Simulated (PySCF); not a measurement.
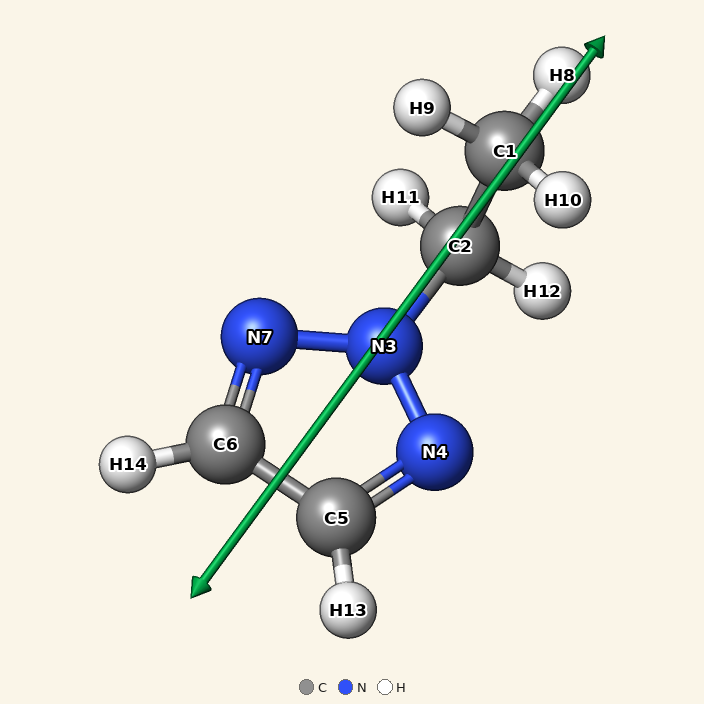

The double arrow shows the direction of the transition dipole to excited singlet state 2 (its length means nothing). The computed structure is the end point of a GFN2-xTB optimisation. No frequency run is at hand to confirm it as a minimum. Method: TDDFT PBE0/def2-SVPD, vertical, gas phase, core orbitals frozen in the response (PySCF 2.14.0).

### How is the transition polarised?

Nearly parallel to the C2–N3 bond.

### Where does the transition lie, and how strong is it?

6.60 eV (188 nm), oscillator strength 0.20, mainly HOMO → LUMO (weight 0.92); transition dipole 2.86 D.

Cost: the TDDFT PBE0/def2-SVPD run behind this (14 atoms in its input) needed 72 s of wall time on one thread (processor not recorded).
